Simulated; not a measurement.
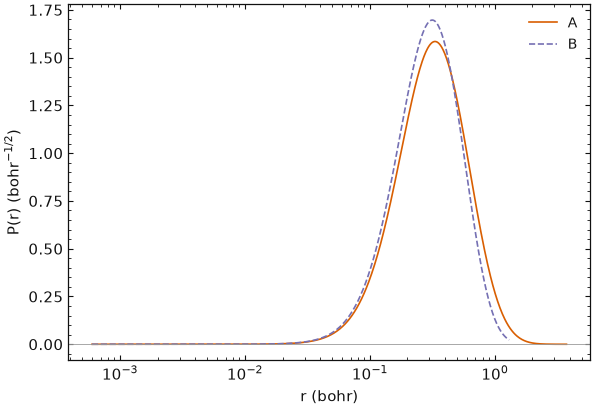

Two charge states of polonium were computed: Po²⁸⁺ in [Kr] 4d10 4f10 (4f5/2: 6, 4f7/2: 4); Po⁶⁺ in [Xe] 4f14 5d10. Method: Dirac Kohn-Sham, relativistic LDA (MacDonald-Vosko exchange, VWN5 correlation), spin-unpolarised, spherical densities, finite nucleus; computed with the in-house radial solver.

The plot shows P(r) = r R(r) of the 4f5/2 orbital in both runs (large components where relativistic).

Question: Assign A and B.

Answer: A is Po⁶⁺ in [Xe] 4f14 5d10 (⟨r⟩ = 0.426 bohr, eigenvalue −246.9 eV); B is Po²⁸⁺ in [Kr] 4d10 4f10 (4f5/2: 6, 4f7/2: 4) (⟨r⟩ = 0.383 bohr, eigenvalue −977.1 eV). Fewer electrons screen less, so the orbital shrinks.

Cost: of two timed runs behind this, the shorter needed 0.11 s of wall time and the longer 0.15 s, on one thread (processor not recorded).
